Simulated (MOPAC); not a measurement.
# PM6-D3 run of C2H6AlFO2 (SMILES C[O][Al]([F])[O]C)

Wanted: a geometry optimisation of C2H6AlFO2. 

The calculation is run with MOPAC 23.2.5.

11 further runs of the same task are left out: 11 set aside as unsound or not needed.

### 1 The molecule

C2H6AlFO2: 12 atoms, total charge 0, spin state singlet. As SMILES, `C[O][Al]([F])[O]C`. All atoms were displaced at random from a relaxed shape. The run starts from this shape.

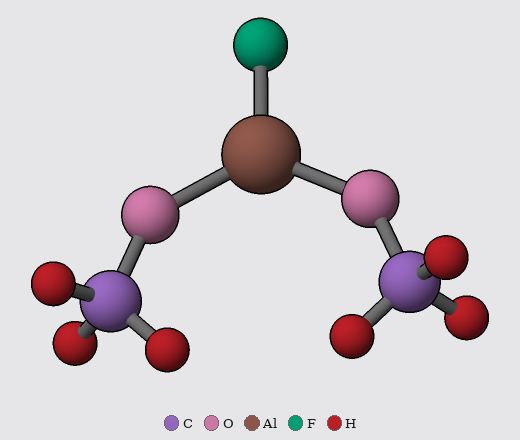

The structure, seen from a chosen angle (carbon purple, oxygen pink, aluminium brown, fluorine teal, hydrogen red).

### 2 A structure relaxation at PM6-D3

The input, input.mop:

```
PM6-D3 GNORM=0.05 BONDS MULLIK EF DISP CYCLES=300 THREADS=1 AUX(PRECISION=6)
C2H6AlFO2 charge 0

C     -1.222372 1    -1.591084 1     0.563588 1
O     -1.253988 1    -0.290581 1     1.060993 1
Al    -0.473707 1     1.174191 1     0.880775 1
F     -0.992431 1     2.434978 1     1.775522 1
O      0.800094 1     1.437959 1    -0.211764 1
C      1.569910 1     0.791128 1    -1.124813 1
H     -1.042780 1    -2.299585 1     1.387234 1
H     -0.451546 1    -1.719744 1    -0.198626 1
H     -2.200017 1    -1.834609 1     0.104705 1
H      2.614789 1     0.818568 1    -0.827407 1
H      1.483432 1     1.290689 1    -2.103379 1
H      1.277607 1    -0.266468 1    -1.260118 1
```

Launch:

```
$ mopac input.mop
```

input.out:

```text
MOPAC v23.2.5
PM6-D3 CALCULATION RESULTS
[...]
 *  GNORM      - EXIT WHEN GRADIENT NORM DROPS BELOW 0.050
[...]
           Empirical Formula: C2 H6 O2 Al F  =    12 atoms
      MOLECULAR POINT GROUP   :   C2v
[...]
 CYCLE:     1 TIME:   0.016 TIME LEFT:  2.00D  GRAD.:   113.103 HEAT: -216.5048
[...]
 CYCLE:    74 TIME:   0.008 TIME LEFT:  2.00D  GRAD.:     0.035 HEAT: -237.7286
[...]
     SCF FIELD WAS ACHIEVED
[...]
                              SUM =       -237.72865 KCAL/MOL = FINAL HEAT OF FORMATION
          TOTAL ENERGY            =      -1436.38097 EV
          ELECTRONIC ENERGY       =      -4281.13456 EV
          CORE-CORE REPULSION     =       2844.75359 EV
          COSMO AREA              =        133.80 SQUARE ANGSTROMS
          COSMO VOLUME            =        124.79 CUBIC ANGSTROMS
          GRADIENT NORM           =          0.03471          =       0.01002 PER ATOM
          IONIZATION POTENTIAL    =         10.656188 EV
          HOMO LUMO ENERGIES (EV) =        -10.656  1.446
          NO. OF FILLED LEVELS    =         18
          MOLECULAR WEIGHT        =        108.0481         POINT GROUP:  C2
[...]
              NET ATOMIC CHARGES AND DIPOLE CONTRIBUTIONS
  ATOM NO.   TYPE          CHARGE      No. of ELECS.   s-Pop       p-Pop       d-Pop
    1          C          -0.150075        4.1501     1.08591     3.06417
    2          O          -0.577731        6.5777     1.85182     4.72591
    3         Al           1.115402        1.8846     0.69327     1.09805     0.09327
    4          F          -0.422628        7.4226     1.96298     5.45965
    5          O          -0.577661        6.5777     1.85180     4.72586
    6          C          -0.150114        4.1501     1.08591     3.06420
    7          H           0.146558        0.8534     0.85344
    8          H           0.113522        0.8865     0.88648
    9          H           0.121307        0.8787     0.87869
   10          H           0.121366        0.8786     0.87863
   11          H           0.146539        0.8535     0.85346
   12          H           0.113514        0.8865     0.88649
 DIPOLE           X         Y         Z       TOTAL
 POINT-CHG.     1.528    -3.749    -2.733     4.885
 HYBRID        -0.157     0.386     0.282     0.503
 SUM            1.371    -3.364    -2.451     4.382
[...]
 * JOB ENDED NORMALLY *
[...]
```

Wall time 0.38 s (1 thread of Arm Neoverse N1, shared host).

Step by step:

```csv
step,energy from the first frame kept (eV),largest force (eV/Å)
0,0.0000,2.9217
3,-0.4616,2.5171
6,-0.6699,0.7053
9,-0.6961,0.5602
12,-0.7122,0.1281
15,-0.7562,0.3559
18,-0.8451,0.5397
21,-0.8680,0.0934
24,-0.8709,0.0687
27,-0.8740,0.0743
30,-0.8778,0.1152
33,-0.8925,0.2041
36,-0.9118,0.1003
39,-0.9169,0.0775
42,-0.9184,0.0254
45,-0.9187,0.0130
48,-0.9188,0.0228
51,-0.9192,0.0298
54,-0.9198,0.0255
57,-0.9202,0.0149
60,-0.9203,0.0080
63,-0.9203,0.0017
66,-0.9203,0.0019
69,-0.9203,0.0025
72,-0.9204,0.0013
73,-0.9204,0.0008
```

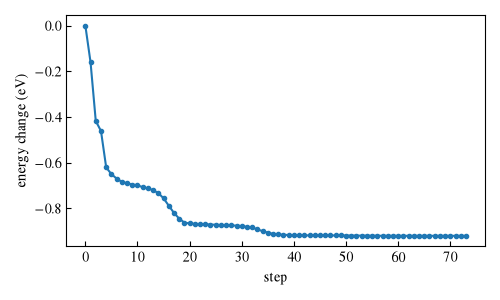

Energy along the run.

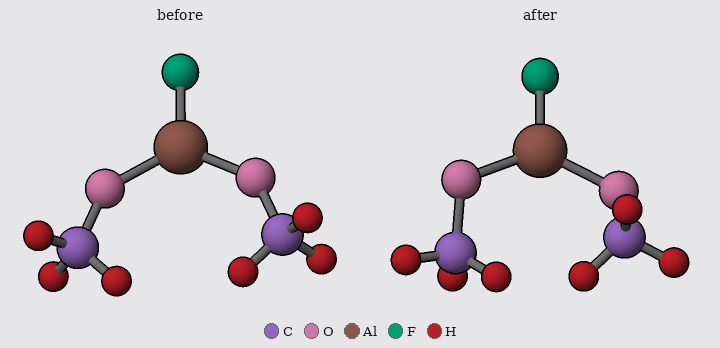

Before and after, at one scale.

After the run. Bond lengths: C1–O2 1.437 Å, O2–Al3 1.730 Å, Al3–F4 1.623 Å, Al3–O5 1.730 Å, O5–C6 1.437 Å, C1–H7 1.101 Å, C1–H8 1.101 Å, C1–H9 1.097 Å, C6–H10 1.097 Å, C6–H11 1.101 Å, C6–H12 1.100 Å. Some angles: C1–O2–Al3 114.5°, O2–Al3–F4 116.0°, O2–Al3–O5 128.1°, F4–Al3–O5 116.0°, Al3–O5–C6 114.5°, O2–C1–H7 102.7°, O2–C1–H8 113.5°, O2–C1–H9 111.1°, O5–C6–H10 111.1°, O5–C6–H11 102.7°.

### 3 Results

Level: PM6-D3.

```
               quantity            value
total energy at the end     -52.78603 Eh
          dipole moment           4.38 D
            HOMO energy        -10.66 eV
            LUMO energy          1.45 eV
          HOMO–LUMO gap         12.10 eV
      dispersion energy     -9.07 kJ/mol
      heat of formation  -237.7 kcal/mol
```

What this shows: At the final geometry: Bond lengths: C1–O2 1.437 Å, O2–Al3 1.730 Å, Al3–F4 1.623 Å, Al3–O5 1.730 Å, O5–C6 1.437 Å, C1–H7 1.101 Å, C1–H8 1.101 Å, C1–H9 1.097 Å, C6–H10 1.097 Å, C6–H11 1.101 Å, C6–H12 1.100 Å. Some angles: C1–O2–Al3 114.5°, O2–Al3–F4 116.0°, O2–Al3–O5 128.1°, F4–Al3–O5 116.0°, Al3–O5–C6 114.5°, O2–C1–H7 102.7°, O2–C1–H8 113.5°, O2–C1–H9 111.1°, O5–C6–H10 111.1°, O5–C6–H11 102.7°. The optimisation took 73 steps and changed the energy by -0.920 eV. Mulliken charges run from -0.71 on O2 to +1.51 on Al3.
